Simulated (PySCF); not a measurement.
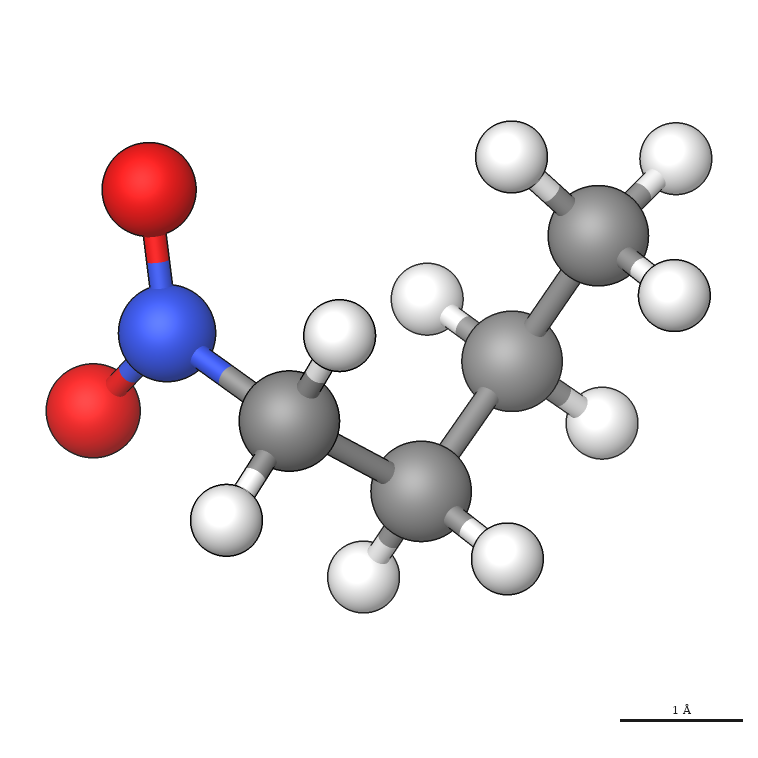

Colours: carbon grey, nitrogen blue, oxygen red, hydrogen white.

The geometry was computed by an optimisation with GFN2-xTB. No frequency run is at hand to confirm it as a minimum.

Identify the structure.

The molecule is C4H9NO2. SMILES: `CCCC[N+](=O)[O-]`. It has no ring. This geometry has C1 symmetry. Coordination: 4 C tetrahedral; 1 N trigonal planar.

More results for the same structure follow; atom numbers are the same in all pictures, views and colours differ.

### Electronic properties

No frequency run is at hand to confirm it as a minimum. Properties computed with B3LYP/pcJ-1, gas phase (PySCF 2.14.0).

What is the HOMO energy (Kohn–Sham orbital)?

−8.24 eV.

What is the HOMO–LUMO gap?

6.26 eV.

Give the dipole moment at this level.

3.63 D.

### Spin–spin coupling

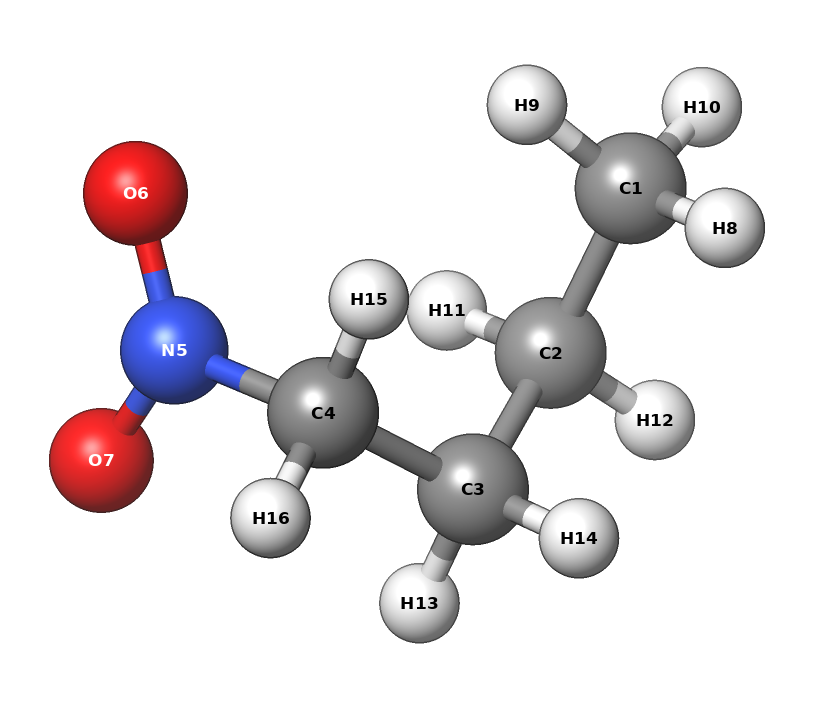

No frequency run is at hand to confirm it as a minimum. Properties computed with B3LYP/pcJ-1 indirect spin-spin coupling, non-relativistic, gas phase (PySCF 2.14.0). Isotopes: 13C, 1H, 15N, 17O.

Give the spin–spin coupling constants of these pairs, with the number of bonds between them: C4/N5, N5/O6, N5/O7, C3/N5, N5/H16, C2/N5, N5/H14, N5/H13.

```tsv
pair	bonds apart	J (Hz)
C4, N5	1	−11.3
N5, O6	1	−43.5
N5, O7	1	−43.4
C3, N5	2	0.6
N5, H16	2	1.2
C2, N5	3	−0.6
N5, H14	3	−6.8
N5, H13	3	−1.0
```

### Quadrupole coupling

No frequency run is at hand to confirm it as a minimum. Electric field gradients from the ground-state density, B3LYP/pcJ-1 (PySCF 2.14.0), non-relativistic apart from any core potentials.

Give the largest field-gradient component, the quadrupole coupling constant and the asymmetry for 14N at N5 (Q = 20.44 mb), 17O at O6 (Q = −25.6 mb), 17O at O7 (Q = −25.6 mb), 2H at H8 (Q = 2.86 mb), 2H at H9 (Q = 2.86 mb), 2H at H10 (Q = 2.86 mb), 2H at H11 (Q = 2.86 mb).

```
atom  V_zz (a.u.)  e²qQ/h (MHz)     η
  N5       −0.316         −1.52  0.36
  O6       −2.429         14.61  0.44
  O7       −2.338         14.06  0.50
  H8        0.304         0.204  0.03
  H9        0.301         0.202  0.02
 H10        0.306         0.205  0.02
 H11        0.289         0.194  0.03
```

The B3LYP/pcJ-1 indirect spin-spin coupling run behind this (16 atoms in its input) took 43 s on one thread (processor not recorded).
